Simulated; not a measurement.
# Ionisation energy of puckered GeS bilayer

Puckered GeS bilayer between vacuum on both sides (PBE-D3(BJ), 10 × 12 k-points in the plane). The curve is the electrostatic potential energy of an electron, averaged over planes parallel to the surface; zero is the valence edge.

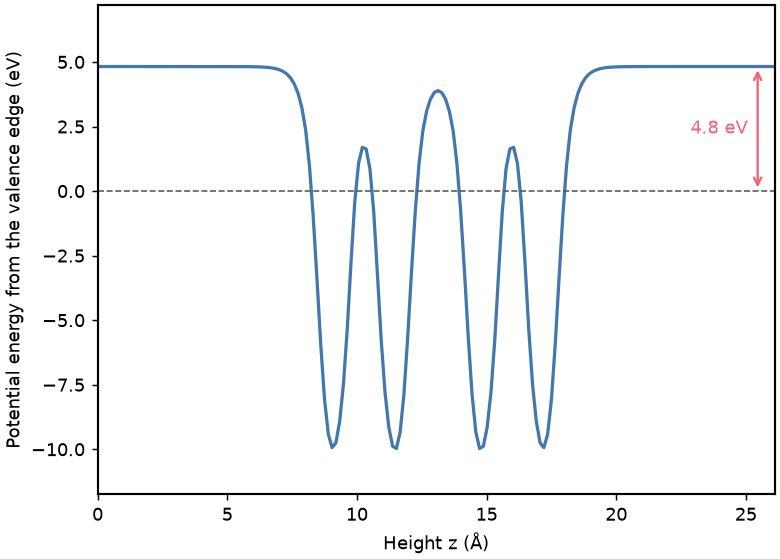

Away from the layers the potential is flat, and its height above the valence edge is the ionisation energy: 4.8 eV on both faces. Near the atoms the curve depends on how their cores are smoothed; only its flat parts count here. PBE puts the valence edge too high as a rule, so measured ionisation energies tend to be larger. The sheet is a model: the run doesn't tell whether it can be made.

Values given without a source come from calculations.

Run time: 2.8 min on 4 threads of Intel Xeon at 2.50GHz (Skylake/Cascade Lake), shared host (SCF, bands and DOS, PBE-D3(BJ), GeS, 8 atoms, k-mesh 10×12×1, cutoff 420 eV).
